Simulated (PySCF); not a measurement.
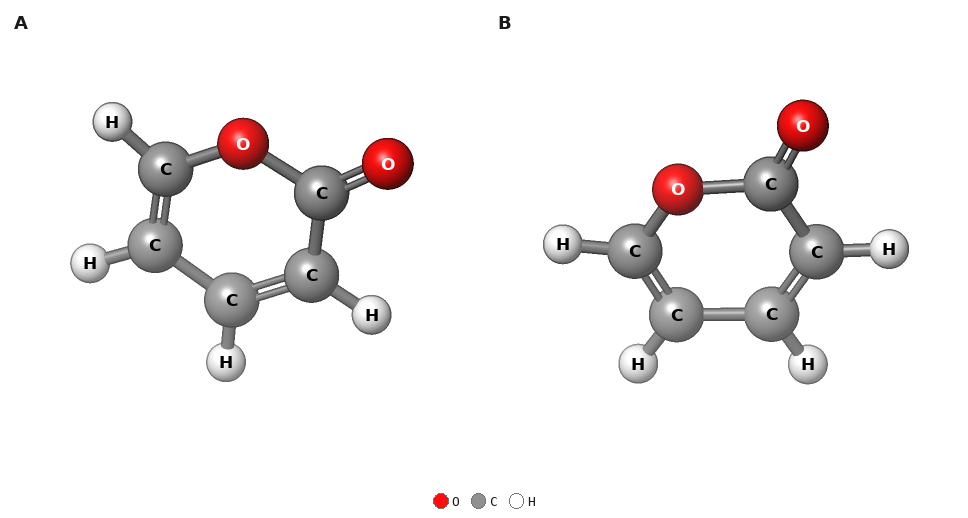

Depth is shown by fading: the farther an atom, the more it takes the colour of the background. The geometry was computed by an optimisation with PBE0-D3(BJ)/def2-SVP. No frequency run is at hand to confirm it as a minimum.

Q: Can A be turned into B by a rotation alone?

A: Yes. They are the same structure, C5H4O2 (O=c1cccco1), seen from two directions. With point group Cs it is achiral, so its mirror image would be the same too.

The PBE0-D3(BJ)/def2-SVP geometry optimisation behind this (11 atoms in its input) took 2.1 min of wall time on one thread of Intel Xeon at 2.5 GHz, with a peak memory of 0.51 GiB. The host was shared with other jobs.
